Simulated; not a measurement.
# Simulated STM of Fe monolayer on Co(0001), started antiferromagnetic

What would an STM show on Fe monolayer on Co(0001), started antiferromagnetic at several biases?

Method: plane-wave DFT, PBE, built-in PAW, in the first sound run; inputs show where later runs differ.

In doubt: warnings of the run leave room for a lower electronic state, so energies may not be the lowest and differences between runs may mislead.

**1. The starting structure**

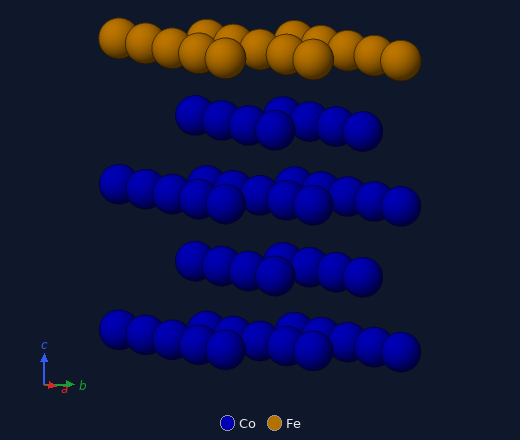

Start, viewed from the side, with the c axis up; cobalt blue, iron orange. 2×2×1 cells are drawn. Some periodic images of atoms are drawn too.

The cell holds 10 atoms: 8 Co and 2 Fe. Cell: a = 5.020 Å, b = 2.510 Å, c = 25.142 Å, α = 90.0°, β = 90.0°, γ = 60.0°. Vacuum lies along c.

Structure file:

```cif
data_structure
_symmetry_space_group_name_H-M 'P 1'
_symmetry_Int_Tables_number 1
_cell_length_a 5.0200
_cell_length_b 2.5100
_cell_length_c 25.1424
_cell_angle_alpha 90.000
_cell_angle_beta 90.000
_cell_angle_gamma 60.000
_cell_volume 274.36
loop_
_atom_site_label
_atom_site_type_symbol
_atom_site_fract_x
_atom_site_fract_y
_atom_site_fract_z
_atom_site_occupancy
Co1 Co 0.00000 0.00000 0.33807 1
Co2 Co 0.50000 0.00000 0.33807 1
Co3 Co 0.33333 0.66667 0.41904 1
Co4 Co 0.83333 0.66667 0.41904 1
Co5 Co 0.00000 0.00000 0.50000 1
Co6 Co 0.50000 0.00000 0.50000 1
Co7 Co 0.33333 0.66667 0.58096 1
Co8 Co 0.83333 0.66667 0.58096 1
Fe9 Fe 0.00000 0.00000 0.66193 1
Fe10 Fe 0.50000 0.00000 0.66193 1
```

**2. Relaxation**

The structure is relaxed first, because levels and dipoles at a surface follow the positions of the outer atoms.

Input file input.yaml:

```yaml
crystal:
  lattice:
    - [5.02, 0.0, 0.0]
    - [1.255, 2.1737237635, 0.0]
    - [0.0, 0.0, 25.14244]
  atoms:
    - { symbol: Co, position: [0.0, 0.0, 0.3380737908], spin: 1.7 }
    - { symbol: Co, position: [0.5, 0.0, 0.3380737908], spin: 1.7 }
    - { symbol: Co, position: [0.33333333, 0.66666667, 0.4190368954], spin: 1.7 }
    - { symbol: Co, position: [0.83333333, 0.66666667, 0.4190368954], spin: 1.7 }
    - { symbol: Co, position: [0.0, 0.0, 0.5], spin: 1.7 }
    - { symbol: Co, position: [0.5, 0.0, 0.5], spin: 1.7 }
    - { symbol: Co, position: [0.33333333, 0.66666667, 0.5809631046], spin: 1.7 }
    - { symbol: Co, position: [0.83333333, 0.66666667, 0.5809631046], spin: 1.7 }
    - { symbol: Fe, position: [0.0, 0.0, 0.6619262092], spin: 3.0 }
    - { symbol: Fe, position: [0.5, 0.0, 0.6619262092], spin: -3.0 }
magnetization:
  spin_polarized: true
kpoints:
  mp_grid: { grid: [7, 13, 1] }
hamiltonian:
  xc: pbe
scf:
  occupations: { method: fermi_dirac, width: 0.1 }
  convergence: { dr2_threshold: 1.0e-08 }
efield:
  axis: 3
  dipole_correction: true
  ramp_position: 0.97
  ramp_width: 0.06
relax:
  f_tol: 0.015
  max_steps: 90
  constraints: [{ sites: [0, 1, 2, 3] }]
output:
  write_potential: true
  write_density: true
  volumetric_format: npy
```

Launch:

```
$ dft run input.yaml --threads 4 --pin off --max-ram 12288MiB --backend cpu --events-out ev --progress --plain --runs-dir out
```

Numbers of over 12 decimals in the logs are rounded to 6 here.

The program printed:

```text
Warning: crystal.symmetry: narrowed to the stabiliser of the k-point mesh — unitary ops 2 → 1; excluded 1 operation that carries a point of the 7×13×1 mesh (shift [0, 0, 0]) off the mesh (the run samples exactly the mesh kpoints.mp_grid names, as under crystal.symmetry.detect: false, and its converged state has the mesh's symmetry, not the crystal's; ε∞, the Born charges and the force constants of a linear response (`dielectric:` by the response, `phonons.method: dfpt`) are averaged over those of the crystal's operations that the state keeps within a tolerance, where `mesh_tensors`, `unaveraged_element` or `gamma_mean_max_change_ev_ang2` stands beside them; [rest of the remark cut]
Engine: dft, aarch64-unknown-linux-gnu
Pseudopotentials: kind: paw
Pseudopotential: Co, paw, valence charge 17, recommended cutoff 420 eV (normal), Co.paw
Pseudopotential: Fe, paw, valence charge 16, recommended cutoff 420 eV (normal), Fe.paw
Functional definition: PBE
  parameter kappa = 0.804
  parameter beta = 0.066725
  exchange = pbe_x(kappa = kappa, mu = beta*pi^2/3)
  correlation = pbe_c(beta = beta)
Crystal: 10 atoms, lattice volume = 274.357 Å³
Basis set: ecut = 420 eV, 5391 PW (Γ), exchange–correlation on 72×36×360 points (8 copies of the dense FFT grid, shifted against one another)
Bands: 113, of which v1, the nominal top of the filled ones, is band 84 counted from 1 (83 counted from 0)
Symmetry: 1 space group operations
k-points: 46 of 91 (time reversal used)
Non-local potential: Co, projectors of the file, l = 0: 3, l = 1: 2, l = 2: 3, l = 3: 1
Non-local potential: Fe, projectors of the file, l = 0: 3, l = 1: 2, l = 2: 3, l = 3: 1
PAW form: soft (Blöchl's): semilocal exchange-correlation on the pseudo side does not see the compensation charge
PAW one-centre angular grid: Co, 590 points (default); XC on 64 Gauss nodes
PAW one-centre angular grid: Fe, 590 points (default); XC on 64 Gauss nodes
Initial density: superposition of atomic densities (neutral atoms: chi_scale 0, normalization atom)
Starting moments: Σ|m| = 19.6 μB on 10 of 10 sites
Initial wavefunctions: pseudopotential atomic-orbital guess
Functional: x = pbe(κ = 0.804, μ = 0.219515), c = pbe(β = 0.066725)
SCF iter   1: F=—  HF=-49963.134896 eV  |F-HF|=—  |Δ(HF+E_count)|=         —  Δρ=4.96e-2 (↑2.09e-2 ↓4.96e-2)  dr2=1.63e1  dr2_m=1.11e0  M=13.221 μB ∫|m|=19.347 μB  β_m=1.00  ethr=3.10e-3  p=-0.000 e·Å  D=-1.15e-6 V/Å  ΔV_dip=0.00 eV  dr2_dipole=4.05e-2  V_vac-E_F(+/−)=7.48/7.48 eV  ⟨swp⟩=9.0  Hψ=50755  notcnv=0  defer=544
Mixer restart at iter 1: flushing history
efield: sawtooth ramp at fractional position 0.9700 (set: `efield.ramp_position`, or a place that a band, a saddle search or an elastic batch's reference lends), width 0.0600; the density the first Hamiltonian is built on has a dipole p = -0.000 e·Å; the dipole correction subtracts the counter field D = -1.15e-6 V/Å, which shifts the + side's vacuum level by +0.00 eV against the − side's; the planar-averaged density in the ramp window peaks in size at 1.2e-5 e/Å³
preconditioner: auto → LDOS  [metal: Δε(μ)=0.004 eV  Ē_g=7.215 eV  σ=0.100 eV  W_gap=0.01  n_scr=56 (ndim 8)  ℏωp=21.0 eV  f_vac=0.537  D(μ)=12.57/eV (n_scr^D=82)]
spin=Collinear: LDOS preconditioning applied to the charge; magnetization (m = ρ↑ − ρ↓) channel mixes plain (no charge-response kernel on spin).
SCF iter   2: F=—  HF=-49960.905236 eV  |F-HF|=—  |Δ(HF+E_count)|=    2.23e0  Δρ=1.30e-2 (↑1.30e-2 ↓8.36e-3)  dr2=1.35e0  dr2_m=1.34e-1  M=13.226 μB ∫|m|=19.809 μB  β_m=0.33  ethr=3.10e-3  p=0.001 e·Å  D=7.86e-4 V/Å  ΔV_dip=-0.02 eV  dr2_dipole=4.35e-3  V_vac-E_F(+/−)=6.51/6.53 eV  ⟨swp⟩=2.5  Hψ=17717  notcnv=0  defer=851
density mixer auto → msr1: a metal under ldos (density of states about μ 3.27 of a free-electron gas's, 56 screened modes)
SCF iter   3: F=—  HF=-49963.815568 eV  |F-HF|=—  |Δ(HF+E_count)|=    2.91e0  Δρ=5.50e-3 (↑5.27e-3 ↓5.50e-3)  dr2=2.82e-1  dr2_m=3.61e-2  M=13.194 μB ∫|m|=19.816 μB  β_m=0.45  ethr=8.04e-4  p=0.005 e·Å  D=3.39e-3 V/Å  ΔV_dip=-0.09 eV  dr2_dipole=1.21e-2  V_vac-E_F(+/−)=5.87/5.95 eV  ⟨swp⟩=2.9  Hψ=17421  notcnv=0  defer=875
SCF iter   4: F=—  HF=-49966.194897 eV  |F-HF|=—  |Δ(HF+E_count)|=         —  Δρ=1.04e-2 (↑1.04e-2 ↓1.01e-2)  dr2=5.08e-1  dr2_m=2.38e-1  M=13.243 μB ∫|m|=19.473 μB  β_m=0.45  ethr=1.68e-4  p=0.008 e·Å  D=5.38e-3 V/Å  ΔV_dip=-0.14 eV  dr2_dipole=1.99e-1  V_vac-E_F(+/−)=5.22/5.36 eV  ⟨swp⟩=2.7  Hψ=19100  notcnv=0  defer=894
SCF iter   5: F=—  HF=-49966.568354 eV  |F-HF|=—  |Δ(HF+E_count)|=   3.73e-1  Δρ=5.91e-3 (↑5.17e-3 ↓5.91e-3)  dr2=5.22e-2  dr2_m=6.61e-2  M=13.082 μB ∫|m|=19.326 μB  β_m=0.66  ethr=1.68e-4  p=0.003 e·Å  D=2.29e-3 V/Å  ΔV_dip=-0.06 eV  dr2_dipole=9.27e-3  V_vac-E_F(+/−)=5.14/5.20 eV  ⟨swp⟩=2.4  Hψ=16939  notcnv=0  defer=922
SCF iter   6: F=—  HF=-49966.739054 eV  |F-HF|=—  |Δ(HF+E_count)|=   1.71e-1  Δρ=3.21e-3 (↑3.21e-3 ↓3.01e-3)  dr2=2.31e-2  dr2_m=1.87e-2  M=12.976 μB ∫|m|=19.150 μB  β_m=0.83  ethr=3.11e-5  p=0.003 e·Å  D=1.78e-3 V/Å  ΔV_dip=-0.04 eV  dr2_dipole=3.82e-3  V_vac-E_F(+/−)=5.03/5.08 eV  ⟨swp⟩=2.1  Hψ=20410  notcnv=0  defer=949
SCF iter   7: F=—  HF=-49966.765317 eV  |F-HF|=—  |Δ(HF+E_count)|=   2.63e-2  Δρ=2.92e-3 (↑2.92e-3 ↓2.31e-3)  dr2=6.23e-2  dr2_m=1.39e-3  M=12.920 μB ∫|m|=19.115 μB  β_m=0.62  ethr=1.38e-5  p=-0.001 e·Å  D=-6.42e-4 V/Å  ΔV_dip=0.02 eV  dr2_dipole=7.83e-3  V_vac-E_F(+/−)=5.01/5.00 eV  ⟨swp⟩=2.9  Hψ=22690  notcnv=0  defer=955
SCF iter   8: F=—  HF=-49966.750207 eV  |F-HF|=—  |Δ(HF+E_count)|=   1.51e-2  Δρ=7.22e-4 (↑7.22e-4 ↓6.30e-4)  dr2=3.33e-3  dr2_m=8.19e-5  M=12.921 μB ∫|m|=19.091 μB  β_m=0.55  ethr=1.38e-5  p=-0.000 e·Å  D=-9.91e-5 V/Å  ΔV_dip=0.00 eV  dr2_dipole=1.02e-4  V_vac-E_F(+/−)=4.99/4.99 eV  ⟨swp⟩=2.5  Hψ=19543  notcnv=0  defer=955
SCF iter   9: F=—  HF=-49966.749200 eV  |F-HF|=—  |Δ(HF+E_count)|=   1.01e-3  Δρ=2.03e-4 (↑1.71e-4 ↓2.03e-4)  dr2=1.62e-4  dr2_m=2.70e-5  M=12.923 μB ∫|m|=19.085 μB  β_m=0.67  ethr=1.98e-6  p=0.000 e·Å  D=1.46e-4 V/Å  ΔV_dip=-0.00 eV  dr2_dipole=8.29e-7  V_vac-E_F(+/−)=4.98/4.99 eV  ⟨swp⟩=2.1  Hψ=15236  notcnv=0  defer=955
SCF iter  10: F=—  HF=-49966.749421 eV  |F-HF|=—  |Δ(HF+E_count)|=   2.20e-4  Δρ=7.96e-5 (↑6.32e-5 ↓7.96e-5)  dr2=2.97e-5  dr2_m=6.70e-6  M=12.926 μB ∫|m|=19.089 μB  β_m=0.67  ethr=9.64e-8  p=0.000 e·Å  D=1.69e-4 V/Å  ΔV_dip=-0.00 eV  dr2_dipole=5.65e-6  V_vac-E_F(+/−)=4.98/4.98 eV  ⟨swp⟩=2.6  Hψ=19638  notcnv=0  defer=955
[...]
SCF iter   5: F=—  HF=-49966.776833 eV  |F-HF|=—  |Δ(HF+E_count)|=   5.42e-7  Δρ=2.66e-5 (↑2.66e-5 ↓1.57e-5)  dr2=1.23e-6  dr2_m=9.17e-7  M=12.627 μB ∫|m|=18.876 μB  β_m=0.72  ethr=9.21e-9  p=0.001 e·Å  D=9.64e-4 V/Å  ΔV_dip=-0.02 eV  dr2_dipole=3.04e-7  V_vac-E_F(+/−)=4.96/4.98 eV  ⟨swp⟩=2.0  Hψ=14362  notcnv=0  defer=974
SCF iter   6: F=—  HF=-49966.776833 eV  |F-HF|=—  |Δ(HF+E_count)|=   4.31e-7  Δρ=8.03e-6 (↑5.93e-6 ↓8.03e-6)  dr2=2.24e-7  dr2_m=5.16e-8  M=12.627 μB ∫|m|=18.876 μB  β_m=0.73  ethr=7.32e-10  p=0.001 e·Å  D=9.76e-4 V/Å  ΔV_dip=-0.02 eV  dr2_dipole=2.66e-9  V_vac-E_F(+/−)=4.96/4.98 eV  ⟨swp⟩=3.2  Hψ=20261  notcnv=0  defer=974
SCF iter   7: F=—  HF=-49966.776833 eV  |F-HF|=—  |Δ(HF+E_count)|=   7.19e-8  Δρ=5.96e-6 (↑5.96e-6 ↓3.56e-6)  dr2=1.85e-7  dr2_m=2.59e-8  M=12.627 μB ∫|m|=18.876 μB  β_m=0.68  ethr=1.33e-10  p=0.001 e·Å  D=9.80e-4 V/Å  ΔV_dip=-0.02 eV  dr2_dipole=4.02e-8  V_vac-E_F(+/−)=4.96/4.98 eV  ⟨swp⟩=2.3  Hψ=18467  notcnv=0  defer=974
SCF iter   8: F=—  HF=-49966.776833 eV  |F-HF|=—  |Δ(HF+E_count)|=   1.97e-8  Δρ=5.21e-6 (↑5.21e-6 ↓1.74e-6)  dr2=7.27e-8  dr2_m=1.43e-8  M=12.628 μB ∫|m|=18.876 μB  β_m=0.55  ethr=1.10e-10  p=0.001 e·Å  D=9.80e-4 V/Å  ΔV_dip=-0.02 eV  dr2_dipole=6.01e-9  V_vac-E_F(+/−)=4.96/4.98 eV  ⟨swp⟩=2.0  Hψ=14457  notcnv=0  defer=974
SCF iter   9: F=—  HF=-49966.776833 eV  |F-HF|=—  |Δ(HF+E_count)|=   1.47e-8  Δρ=1.43e-6 (↑1.43e-6 ↓7.55e-7)  dr2=4.39e-9  dr2_m=1.87e-9  M=12.628 μB ∫|m|=18.876 μB  β_m=0.64  ethr=4.33e-11  p=0.001 e·Å  D=9.80e-4 V/Å  ΔV_dip=-0.02 eV  dr2_dipole=1.82e-10  V_vac-E_F(+/−)=4.96/4.98 eV  ⟨swp⟩=2.2  Hψ=15832  notcnv=0  defer=974
SCF iter  10: F=—  HF=-49966.776833 eV  |F-HF|=—  |Δ(HF+E_count)|=   2.41e-9  Δρ=6.17e-7 (↑6.17e-7 ↓4.06e-7)  dr2=2.62e-9  dr2_m=3.37e-10  M=12.628 μB ∫|m|=18.876 μB  β_m=0.57  ethr=2.61e-12  p=0.001 e·Å  D=9.81e-4 V/Å  ΔV_dip=-0.02 eV  dr2_dipole=5.12e-10  V_vac-E_F(+/−)=4.96/4.98 eV  ⟨swp⟩=3.4  Hψ=23484  notcnv=0  defer=974
SCF iter  11: F=-49966.776833 eV  HF=-49966.776833 eV  |F-HF|=4.17e-9  |Δ(HF+E_count)|=  8.00e-11  Δρ=8.83e-7 (↑3.91e-7 ↓8.83e-7)  dr2=4.40e-9  dr2_m=2.81e-10  M=12.628 μB ∫|m|=18.876 μB  ethr=1.56e-12  p=0.001 e·Å  D=9.81e-4 V/Å  ΔV_dip=-0.02 eV  dr2_dipole=2.95e-10  V_vac-E_F(+/−)=4.96/4.98 eV  ⟨swp⟩=6.6  Hψ=58213  notcnv=0
SCF 5 converged in 11 iterations: F = -49966.776833 eV  dr2 = 4.40e-9
relax step   5: F+E_penalty+E_count = -49966.77683305 eV  Δ(F+E_penalty+E_count) = -8.250e-5 eV  max|allowed force component| = 2.461e-3 eV/Å  Δτ_max = 0.0072 Å  (11 SCF iters, accepted)
NSCF: frozen V_eff on 46 k-points
the band table was solved once a step of the walk had ended and its energy, with any forces and stress, was formed, with the checks that follow a solve (55190 applications of the Hamiltonian). They found nothing against the state; the energy, forces and stress were not computed again (output.eigenvalues in the input reference)
WARN: The output density's exchange-correlation potential varies sharply where the density is thin. Do not read a vacuum level from v_tot or v_xc, or from such a field of the output density. On a cell that repeats whose density bears no net charge and no dipole along the vacuum's axis use v_es (v_loc + v_h of the components); under efield.dipole_correction with no amplitude use v_es + v_field, which holds any externa [...]
WARN: an SCF from ferromagnetic starting moments (1.84, 1.84, 1.76, 1.76, 1.70, 1.70, 1.70, 1.70, 3.00, 3.00 Bohr magnetons, atom by atom) was not made, by what the run has read of turns of its moments that order reads lower: the deck asks for what bars it, or types moments that do (magnetization.spin_polarized, in the input reference, names some of the keys), or the run goes by scf.lower_state_search: light, the default, which as a rule tries one only behind a close that has lost an order of both signs, or on which an open d or half-filled 4f shell of a PAW file has lost a moment that was set nearer to Hund's than to what is left; [rest of the remark cut]
SCF converged after 11 iterations
Magnetization: 12.6276 μB (90.3138 up, 77.6862 down)
Absolute magnetization: 18.8801 μB (∫|ρ↑−ρ↓|, with the PAW one-centre terms)
Spin contamination: 2.4429 ħ² per cell (⟨S²⟩ above its minimum at these occupations)
Per-site moments (μB) at R_I (Å): [(1.810668, 1.030734), (1.810888, 1.030734), (1.733591, 1.021521), (1.732878, 1.024222), (1.678771, 1.012168), (1.652239, 1.017135), (1.367301, 0.999385), (1.457894, 1.009987), (2.274863, 0.999385), (-2.337901, 1.025184)]
Free energy (F): -49966.776833 eV
Harris-Foulkes:  -49966.776833 eV  (|F-HF|=4.17e-9)
Internal energy: -49966.365705 eV  (E = F + TS)
E sigma→0 (E₀):  -49966.571269 eV
Entropy (-TS):   -0.411128 eV (-41.113 meV/atom)
Fermi energy:    4.588522 eV
Dipole field:    D = 0.001000 V/Å  (p = 0.001517 e·Å, saw-weighted, corrected)
Work function:   Φ+ = 4.9596 eV   Φ− = 4.9848 eV
Levels:          The Fermi level and band energies are counted from a zero that moves with the ramp; work functions are not
--- Per-component energies (eV) ---
  E_band       = -4741.497438
  E_kinetic    = 4319.757596
  E_local      = -389908.057156  (includes V_loc(G=0)·N_el)
  E_nonlocal   = 4078.095460
  E_hartree    = 191609.420509
  E_xc         = -1500.970500
  E_vxc        = -1935.668485  (∫ρ·V_xc dr)
  E_paw        = -14858.422628  (= ΣΔE_a)
  E_vpaw       = -4514.478301  (= ΣTr[D̂ρ^β])
  E_aug_tail   = 0.002175  (compensation charges beyond the density's cutoff)
  E_efield     = 0.000001  (sawtooth field / dipole correction)
  E_vefield    = 0.013732  (∫n·V_field dr)
  E_ewald      = 156293.808839
  E_smearing   = -0.411128  (= −TS)
  E_closure    = 0.000000  (closes the sum)
  Σ components = -49966.776833   (vs F -49966.776833, Δ=0.00e0)
--- Forces (eV/Å), atoms counted from 1 ---
  atom   1  Co    -0.00996992     0.00700195     0.42348378
  atom   2  Co     0.00863497    -0.00422217     0.44498708
  atom   3  Co    -0.00253669     0.00034311    -0.42281022
  atom   4  Co     0.00373707    -0.00305309    -0.44597437
  atom   5  Co    -0.00037387     0.00023442     0.00090639
  atom   6  Co     0.00030789    -0.00017227     0.00035710
  atom   7  Co     0.00032791    -0.00015982    -0.00073506
  atom   8  Co    -0.00082731     0.00051334    -0.00063787
  atom   9  Fe    -0.00176281     0.00089844     0.00045798
  atom  10  Fe     0.00246051    -0.00138268    -0.00005685
  max |Σ_I F_I| component: 2.20e-5 eV/Å
--- Band table (eV; the first three rows and the last of 92) ---
  k-point 0 ↑: bands = [... 80 lower, 3.5679, 3.6031, 3.6567, 3.7266, 3.8331, 3.8389, 3.9191, 3.9321, ... 25 higher]
  k-point 1 ↑: bands = [... 80 lower, 3.4589, 3.4909, 3.5707, 3.6092, 3.6643, 3.7452, 3.7972, 3.8843, ... 25 higher]
  k-point 2 ↑: bands = [... 80 lower, 3.3291, 3.3610, 3.4484, 3.5208, 3.5682, 3.6976, 3.7619, 3.9128, ... 25 higher]
  k-point 45 ↓: bands = [... 80 lower, 4.6699, 4.7194, 4.7501, 4.8925, 4.9552, 5.0301, 5.1007, 5.1567, ... 25 higher]
--- Relaxed structure (5 steps of the walk, 5 accepted, 0 SCFs on fresh bases) ---
  F+E_penalty+E_count = -49966.77683305 eV   max|allowed force component| = 2.461e-3 eV/Å
  atoms:
    - { symbol: Co, position: [0.0, 0.0, 0.338074] }
    - { symbol: Co, position: [0.500000, 0.0, 0.338074] }
    - { symbol: Co, position: [0.333333, 0.66666667, 0.419037] }
    - { symbol: Co, position: [0.833333, 0.66666667, 0.419037] }
    - { symbol: Co, position: [0.00100862, -0.000662308, 0.499637] }
    - { symbol: Co, position: [0.498408, 0.00197018, 0.499029] }
    - { symbol: Co, position: [0.336799, 0.663529, 0.579251] }
    - { symbol: Co, position: [0.832501, 0.667741, 0.578282] }
    - { symbol: Fe, position: [0.00364419, -0.00353225, 0.656496] }
    - { symbol: Fe, position: [0.503405, -0.00312562, 0.659563] }
```

Run time: 12 min. Hardware: 4 threads of Arm Neoverse V1, shared host; peak memory 2.3 GiB; 47 min of CPU time.

Relaxation path:

```csv
step,energy less that of the first step (eV),largest force component (eV/Å)
1,0.0000,0.3304
2,-0.0165,0.2296
3,-0.0270,0.0372
4,-0.0273,0.0156
5,-0.0274,0.0025
```

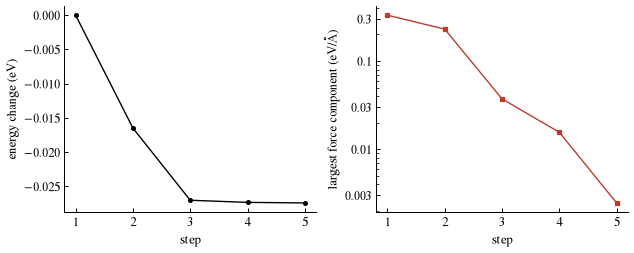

Energy and largest force along the relaxation.

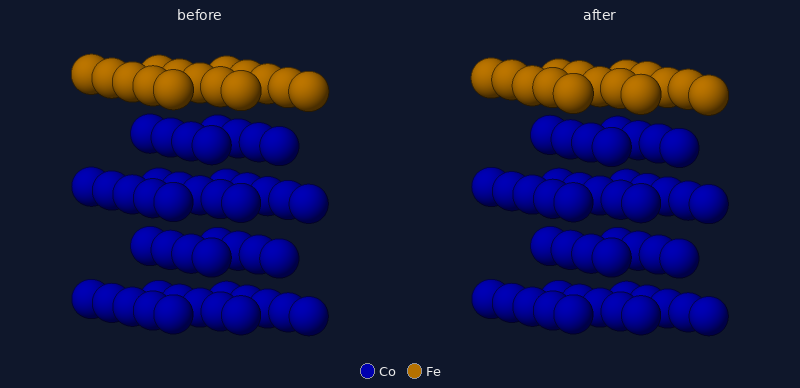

The structure before and after the relaxation, drawn at the same scale.

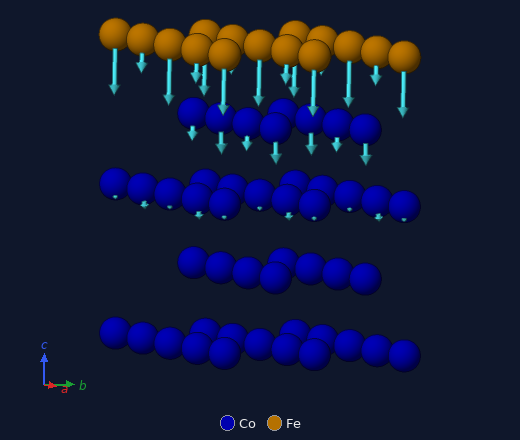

Displacements in the relaxation, exaggerated; the longest in the cell stands for 0.14 Å. 2×2×1 cells are drawn. Some periodic images of atoms are drawn too.

The atoms that moved most (Å):

| atom | dx | dy | dz | length |
| --- | --- | --- | --- | --- |
| Fe9 | 0.014 | -0.008 | -0.137 | 0.137 |
| Co8 | -0.003 | 0.002 | -0.067 | 0.068 |
| Fe10 | 0.013 | -0.007 | -0.059 | 0.061 |
| Co7 | 0.013 | -0.007 | -0.043 | 0.046 |
| Co6 | -0.006 | 0.004 | -0.024 | 0.025 |
| Co5 | 0.004 | -0.001 | -0.009 | 0.010 |

Numbers from this step:

* energy at zero smearing: -49966.5713 eV
* total moment: 12.63 μB
* work function, upper face: 4.960 eV
* work function, lower face: 4.985 eV
* dipole along the normal: 0.001517 e·Å
* step between the vacuum levels: -0.02515 eV

Site moment by atom:

```csv
atom,site moment (μB)
Co1,1.81
Co2,1.81
Co3,1.73
Co4,1.73
Co5,1.68
Co6,1.65
Co7,1.37
Co8,1.46
Fe9,2.27
Fe10,-2.34
```

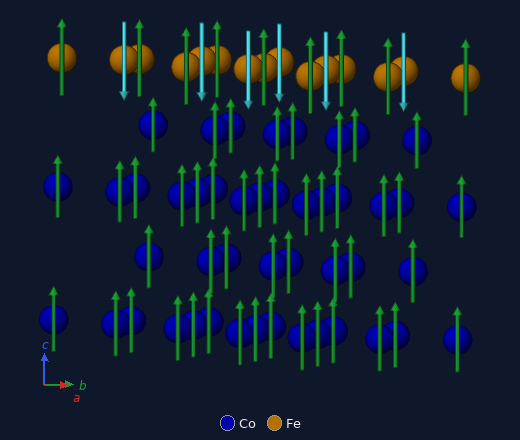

Site moment as arrows, the longest 2.34 μB. Up and down stand for the sign. Arrows give size and sign along the axis of quantisation, drawn up and down the page. The two directions have two colours. 2×2×1 cells are drawn. Some periodic images of atoms are drawn too.

The relaxation took 5 steps and lowered the energy by 0.027 eV; the largest force on the free atoms ends at 0.0025 eV/Å.

The work function of the upper face is 4.96 eV.

(Continued in part 2 of 3.)

[Logs are printed without paths, hosts, clocks, repeated set-up lines and the standing remarks that a program may print on its own settings, such as how far it seeks lower states.]

[Hosts, paths, dates, database ids (printed as entryN), source tags and the programs' standing remarks are cut or masked in the printed files.]
